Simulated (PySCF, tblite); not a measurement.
# C₃H₇ClGaN: geometry, infrared bands and NMR shifts

Aim: predict the infrared bands and NMR shifts of C₃H₇ClGaN (`CC#[N+][GaH2-][CH2]Cl`).

Computed with tblite 0.8.0 and PySCF 2.14.0, with density-fitted response routines of our own, on a single molecule in the gas phase. Atoms are numbered from 0 throughout.

### 1 The starting structure

13 atoms, charge 0, multiplicity 1; geometry from: force field or distance geometry start.

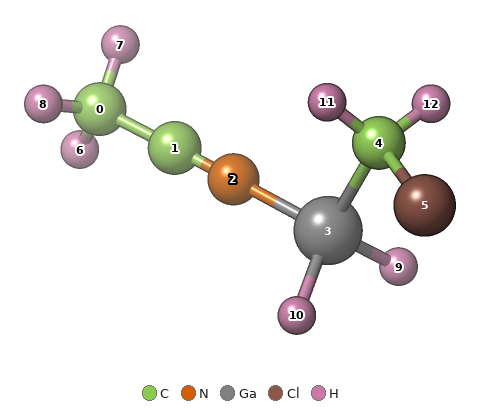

The starting geometry (carbon green, nitrogen orange, gallium grey, chlorine brown, hydrogen pink), atoms numbered.

### 2 Optimising the geometry with GFN2-xTB

The job: settings as JSON, then the geometry in Å.

```
{"job": {"kind": "relax", "xc": "GFN2-xTB", "basis": "xTB"}, "charge": 0, "multiplicity": 1}
C      3.064500     0.112000    -0.285500
C      1.619800    -0.179400    -0.412000
N      0.490300    -0.426100    -0.512500
Ga    -1.336800    -0.823100    -0.689600
C     -2.365000     0.832300    -0.251200
Cl    -3.872200     0.708700    -1.241000
H      3.647200    -0.824600    -0.283100
H      3.230000     0.615900     0.711300
H      3.437500     0.710900    -1.124400
H     -1.772400    -2.074000     0.246400
H     -1.655700    -1.313500    -2.207600
H     -1.835300     1.750100    -0.626000
H     -2.656300     0.911200     0.815400
```

Started as:

```sh
$ OMP_NUM_THREADS=1 python probes_run.py task.json out
```

One launch serves the whole session: the jobs run in the order shown.

Log:

```text
step      E/eV     max force
  0    -506.06947    2.736
  1    -506.28214    2.003
  2    -506.33425    6.461
  3    -506.50531    2.067
  4    -506.54318    0.486
  5    -506.57805    0.569
  6    -506.62283    0.742
  7    -506.64406    0.504
  8    -506.66182    0.324
  9    -506.67573    0.388
 10    -506.69106    0.467
 11    -506.70225    0.325
 12    -506.71532    0.333
 13    -506.73565    0.480
 14    -506.75784    0.704
 15    -506.77398    0.495
 16    -506.78151    0.189
 17    -506.78583    0.219
 18    -506.79265    0.390
 19    -506.80032    0.452
 20    -506.80653    0.283
 21    -506.81145    0.188
 22    -506.81781    0.406
 23    -506.82597    0.514
 24    -506.83456    0.477
 25    -506.84080    0.258
 26    -506.84366    0.128
 27    -506.84521    0.188
 28    -506.84730    0.175
 29    -506.84990    0.187
 30    -506.85287    0.220
 31    -506.85560    0.157
 32    -506.85783    0.140
 33    -506.85956    0.129
 34    -506.86129    0.162
 35    -506.86309    0.151
 36    -506.86445    0.127
 37    -506.86508    0.065
 38    -506.86544    0.062
 39    -506.86585    0.066
 40    -506.86630    0.081
 41    -506.86668    0.057
 42    -506.86695    0.038
 43    -506.86716    0.042
 44    -506.86738    0.057
 45    -506.86761    0.050
 46    -506.86785    0.041
 47    -506.86807    0.039
 48    -506.86823    0.043
 49    -506.86835    0.032
 50    -506.86847    0.030
 51    -506.86861    0.036
 52    -506.86876    0.050
 53    -506.86886    0.038
 54    -506.86891    0.017
 55    -506.86892    0.011
 56    -506.86893    0.011
 57    -506.86894    0.008
```

Hardware: 1 thread of Arm Neoverse V1, shared host.

Along the way: (not every step is listed)

```csv
step,energy from step 0 (eV),largest force (eV/Å)
0,0.0000,2.7356
1,-0.2127,2.0034
2,-0.2648,6.4614
3,-0.4358,2.0673
4,-0.4737,0.4856
5,-0.5086,0.5694
6,-0.5534,0.7417
7,-0.5746,0.5036
8,-0.5923,0.3236
12,-0.6458,0.3334
16,-0.7120,0.1887
20,-0.7371,0.2834
24,-0.7651,0.4769
28,-0.7778,0.1753
32,-0.7884,0.1402
36,-0.7950,0.1268
40,-0.7968,0.0805
44,-0.7979,0.0570
48,-0.7988,0.0434
52,-0.7993,0.0496
53,-0.7994,0.0379
54,-0.7994,0.0171
55,-0.7994,0.0106
56,-0.7995,0.0112
57,-0.7995,0.0082
```

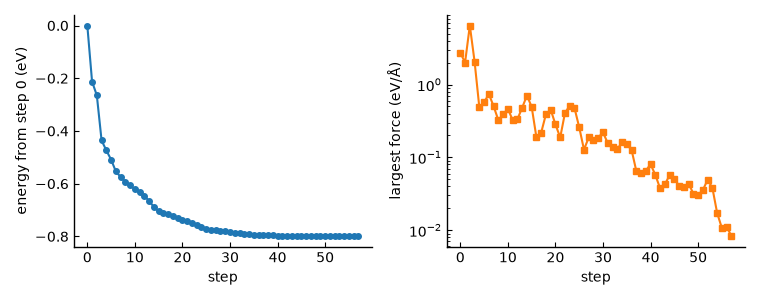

Energy and force, step by step.

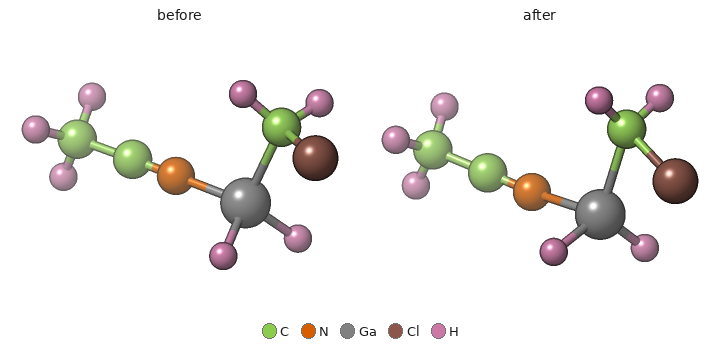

The geometry before (left) and after (right).

Close pairs (by a distance rule), those that changed most:

```csv
bond,before (Å),after (Å),change (Å)
Ga3–Cl5,3.013,2.442,-0.571
N2–Ga3,1.878,2.080,+0.202
Ga3–H9,1.622,1.525,-0.097
Ga3–H10,1.627,1.532,-0.095
C0–C1,1.479,1.425,-0.054
C0–H7,1.129,1.090,-0.039
C4–H11,1.124,1.092,-0.032
C4–Cl5,1.807,1.832,+0.025
```

The end geometry stands in the next job.

### 3 Harmonic vibrations with GFN2-xTB

The job: settings as JSON, then the geometry in Å.

```
{"job": {"kind": "ir", "xc": "GFN2-xTB", "basis": "xTB"}, "charge": 0, "multiplicity": 1}
C      2.975116     0.063128    -0.268434
C      1.607519    -0.331383    -0.332276
N      0.511815    -0.668466    -0.376735
Ga    -1.515539    -0.813711    -0.818171
C     -2.219627     0.963589    -0.221431
Cl    -3.741504     0.189379    -0.886359
H      3.611314    -0.821869    -0.281888
H      3.152443     0.623345     0.649510
H      3.211283     0.691133    -1.127279
H     -1.784649    -2.012867     0.084364
H     -1.270031    -0.992364    -2.319882
H     -2.095503     1.895108    -0.777009
H     -2.447025     1.215464     0.815919
```

Log:

```text
mode    cm-1     km/mol
  1     -29.7      0.17
  2      20.1      4.41
  3      28.0      2.60
  4     108.5      2.01
  5     129.9      4.26
  6     179.5      6.91
  7     198.5     50.37
  8     336.3     25.23
  9     360.5      2.97
 10     363.8      4.52
 11     506.6     64.27
 12     556.6    112.80
 13     579.7     51.45
 14     615.8    292.93
 15     653.9    154.31
 16     695.4    294.18
 17     986.8     18.41
 18     987.4     21.17
 19    1008.8     30.10
 20    1022.3      3.51
 21    1087.5      4.75
 22    1357.2     46.88
 23    1393.9     19.74
 24    1394.7     19.98
 25    1420.8      0.65
 26    1793.4    119.20
 27    1850.9    353.45
 28    2368.2    180.33
 29    2942.3     20.04
 30    2946.4     13.28
 31    3014.4      0.20
 32    3015.4      0.22
 33    3017.6      1.10
```

Hardware: 1 thread of Arm Neoverse V1, shared host.

Which atoms move in the most intense modes:

```csv
cm⁻¹,km/mol,atoms
507,64.3,"C4 61 %, Ga3 16 %"
557,112.8,"H9 27 %, H10 21 %, H11 18 %, H12 18 %"
616,292.9,"H10 37 %, H9 26 %, C4 25 %"
654,154.3,"C4 44 %, H10 20 %, H9 16 %, Cl5 15 %"
695,294.2,"H9 48 %, H10 48 %"
1793,119.2,"H10 86 %, H9 13 %"
1851,353.4,"H9 86 %, H10 12 %"
2368,180.3,"C1 61 %, N2 38 %"
```

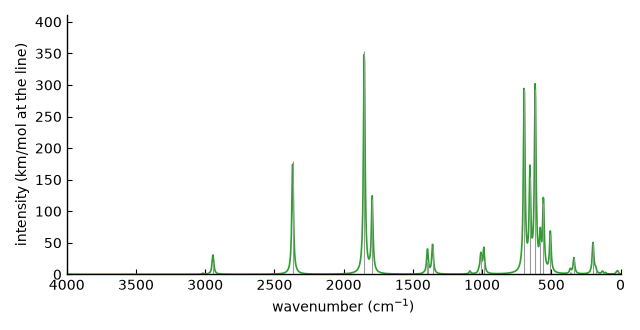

The infrared spectrum from these modes, unscaled. Lines are broadened to a width of 14 cm⁻¹ (Lorentzian).

### 4 Nuclear shieldings: PBE0/pcSseg-1

Settings changed since step 3:

```diff
@@ -1,2 +1,2 @@
-{"job": {"kind": "ir", "xc": "GFN2-xTB", "basis": "xTB"}, "charge": 0, "multiplicity": 1}
+{"job": {"kind": "nmr", "xc": "PBE0", "basis": "pcSseg-1"}, "charge": 0, "multiplicity": 1}
 C      2.975116     0.063128    -0.268434
```

With the program's defaults for keys left out, this is: GIAO PBE0/pcSseg-1 NMR shielding, non-relativistic, gas phase.

Log:

```text
coarse grid: 51696 points
cycle   1  E = -2557.3441817013  dE =  2.627e-02  |g| = 9.727e-01  |ddm| = 3.326e+00
cycle   2  E = -2557.2239391014  dE =  1.202e-01  |g| = 1.269e+00  |ddm| = 1.028e+00
cycle   3  E = -2557.4088210136  dE = -1.849e-01  |g| = 3.625e-01  |ddm| = 7.132e-01
cycle   4  E = -2557.4348167476  dE = -2.600e-02  |g| = 8.780e-02  |ddm| = 2.262e-01
cycle   5  E = -2557.4360762041  dE = -1.259e-03  |g| = 1.158e-02  |ddm| = 6.060e-02
cycle   6  E = -2557.4361038831  dE = -2.768e-05  |g| = 2.874e-03  |ddm| = 1.360e-02
cycle   7  E = -2557.4361056478  dE = -1.765e-06  |g| = 7.816e-04  |ddm| = 2.918e-03
final grid: 107256 points
cycle   8  E = -2557.4360854082  dE =  1.378e-07  |g| = 1.125e-03  |ddm| = 1.786e-03
cycle   9  E = -2557.4360847036  dE =  7.046e-07  |g| = 2.093e-03  |ddm| = 2.210e-03
cycle  10  E = -2557.4360856902  dE = -9.866e-07  |g| = 3.678e-04  |ddm| = 1.404e-03
cycle  11  E = -2557.4360857187  dE = -2.856e-08  |g| = 4.564e-05  |ddm| = 2.300e-04
cycle  12  E = -2557.4360857192  dE = -5.189e-10  |g| = 5.444e-06  |ddm| = 3.948e-05
converged SCF energy = -2557.4360857192

GIAO shielding tensors (ppm)
atom      isotropic    diamagn.    paramagn.     s11        s22        s33       span
  0 C      186.486     249.223     -62.737    178.591    179.018    201.849     23.257
  1 C       62.082     271.159    -209.077    -44.554    -39.036    269.836    314.390
  2 N       10.947     338.588    -327.641   -147.963   -146.055    326.860    474.823
  3 Ga    1620.572    2635.864   -1015.291   1418.808   1586.370   1856.540    437.732
  4 C      156.578     250.970     -94.392    122.214    148.148    199.371     77.157
  5 Cl     978.768    1144.358    -165.590    868.705   1006.612   1060.987    192.282
  6 H       29.469      25.662       3.807     24.442     27.196     36.770     12.328
  7 H       29.528      28.429       1.099     24.513     27.556     36.515     12.002
  8 H       29.504      27.299       2.205     24.503     27.656     36.354     11.850
  9 H       28.280      28.426      -0.146     20.754     24.527     39.559     18.806
 10 H       27.946      28.353      -0.407     20.565     24.517     38.757     18.193
 11 H       28.905      30.521      -1.615     23.907     26.927     35.883     11.976
 12 H       28.875      30.549      -1.674     23.724     26.943     35.957     12.233
```

Wall time 37 s (1 thread of Arm Neoverse V1, shared host); peak memory 0.72 GiB.

Shifts follow as δ = σ(reference) − σ, with reference shieldings (ppm) from runs at the same level and on the same kind of geometry: 1H TMS 31.72, 13C TMS 186.9, 15N NH3 267.7, 35Cl HCl 950. The references are single molecules in the gas phase, so shifts against H2O, NH3, PH3, H3PO4 or CFCl3 are not on the usual liquid scales and can be off by tens of ppm. Atoms listed in one row are averaged.

```csv
atoms,environment,σ (ppm),δ (ppm)
C1,nitrilium-type carbon,62.1,124.8
C4,sp3 CH2 bonded to Cl and Ga,156.6,30.3
C0,methyl carbon α to a nitrile,186.5,0.4
"H9, H10",,28.11,3.60
"H11, H12",hydrogen on an sp3 CH2 bonded to Cl and Ga,28.89,2.83
"H6, H7, H8",hydrogen on a methyl carbon α to a nitrile,29.50,2.22
N2,donor nitrogen of a Lewis adduct,10.9,256.8
Ga3,,1621,–
Cl5,,979,-29
```

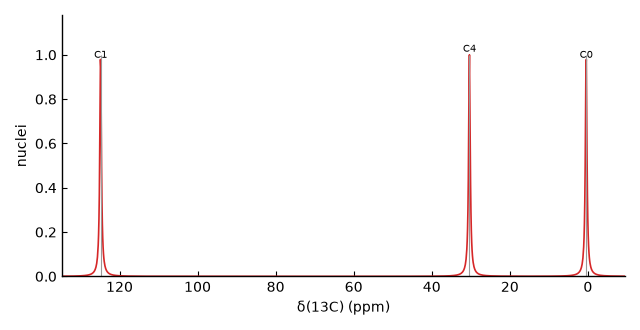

13C lines at the computed shifts, without couplings. Lines are broadened to a width of 0.50 ppm (Lorentzian).

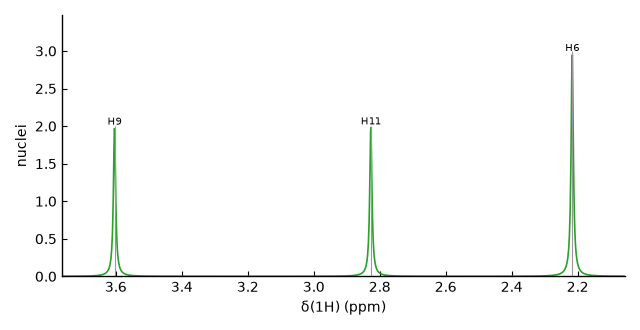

1H lines at the computed shifts, without couplings. Lines are broadened to a width of 0.01 ppm (Lorentzian).

Charges from the same density, by scheme (e):

```csv
atoms,Mulliken,IAO,Hirshfeld,ESP fit
C0,-0.19,-0.46,-0.06,-0.56
C1,0.18,0.23,0.16,0.47
N2,-0.44,-0.14,-0.10,-0.34
Ga3,0.65,0.39,0.22,0.52
C4,-0.55,-0.54,-0.17,-0.53
Cl5,-0.19,-0.05,-0.04,-0.12
```

Mulliken charges:

C0 -0.19; C1 0.18; N2 -0.44; Ga3 0.65; C4 -0.55; Cl5 -0.19; H6 0.18; H7 0.18; H8 0.18; H9 -0.16; H10 -0.16; H11 0.15; H12 0.16

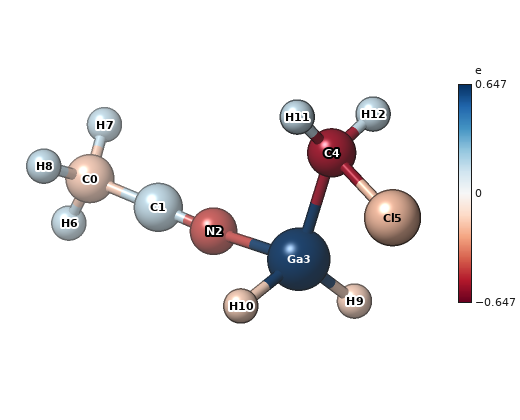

Mulliken charges, as colours on the atoms.

Mayer bond orders: C0–C1 1.06, C1–N2 2.80, N2–Ga3 0.20, Ga3–C4 0.67, C4–Cl5 0.86.

Orbitals, density, ELF and potential are computed afterwards from the orbital file.

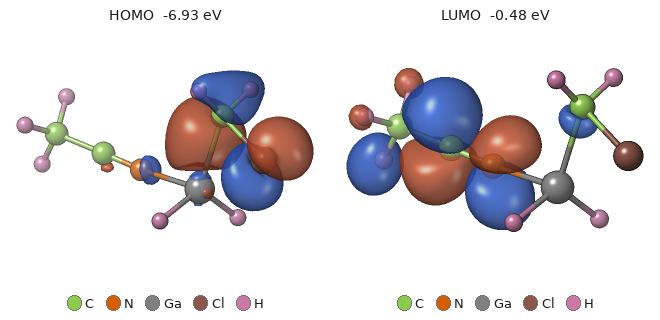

PBE0/pcSseg-1 orbitals near the gap, drawn at the value that encloses 70 % of each; the two colours are the two signs.

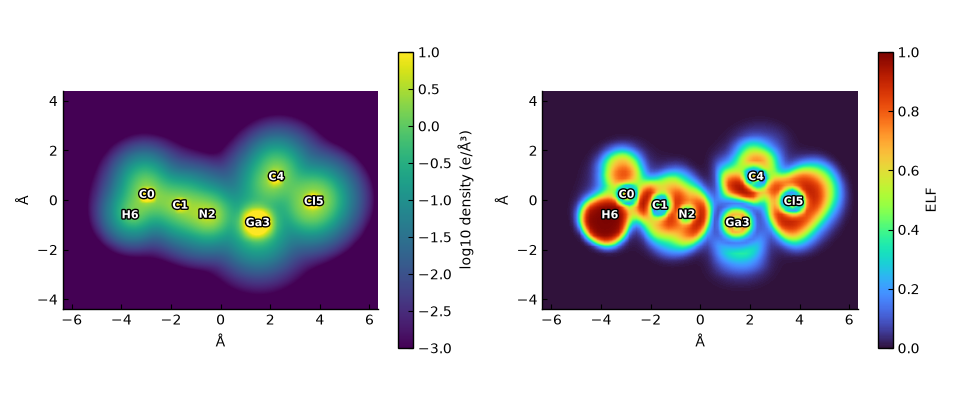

Density (left) and ELF (right) in a plane through or near 7 of the atoms.

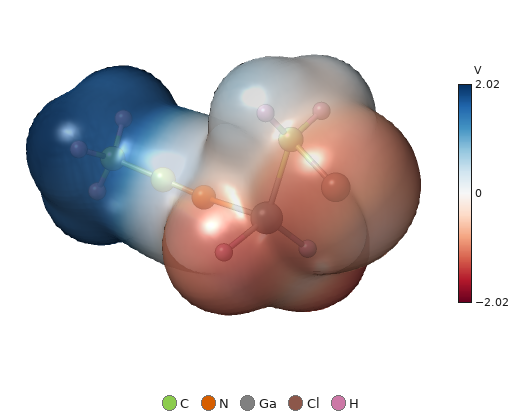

Electrostatic potential on the surface of density 0.002 e/bohr³; red is low, blue high. It runs from -1.32 to 2.02 V.

### 5 Summary of results

| quantity | value |
| --- | --- |
| strongest single infrared mode (GFN2-xTB) | 1851 cm⁻¹, 353 km/mol |
| zero-point energy (GFN2-xTB) | 52.8 kcal/mol |
| 13C shifts against TMS (PBE0/pcSseg-1) | 124.8, 30.3, 0.4 ppm |
| 1H shifts against TMS (PBE0/pcSseg-1, means over atoms taken as alike) | 3.60, 2.83, 2.22 ppm |
| 15N shifts against NH3 (PBE0/pcSseg-1) | 256.8 ppm |
| 35Cl shifts against HCl (PBE0/pcSseg-1) | -29 ppm |
| shieldings of Ga (PBE0/pcSseg-1) | Ga3 1620.6 ppm |
| surface potential, least and greatest | -1.32 V and 2.02 V |

In words: Over 57 steps the energy fell by 0.799 eV; of the close pairs, Ga3–Cl5 changed most, 3.013 to 2.442 Å. The lowest mode is imaginary (30i cm⁻¹), so the xTB geometry is not a minimum. The strongest single mode, at 1851 cm⁻¹, moves mainly H9. GFN2-xTB is a fitted tight-binding method: band positions and strengths are rough. Its intensities can rank the bands wrongly. At PBE0/pcSseg-1: The widest tensor belongs to N2: span 475 ppm, with a paramagnetic part of -328 ppm. By nearest atom (PBE0/pcSseg-1), the HOMO sits on C4 36 %; Cl5 35 % and the LUMO on C1 38 %; N2 33 %. Spin-orbit coupling is left out, which matters for shieldings and couplings at and beside the heavy atoms.
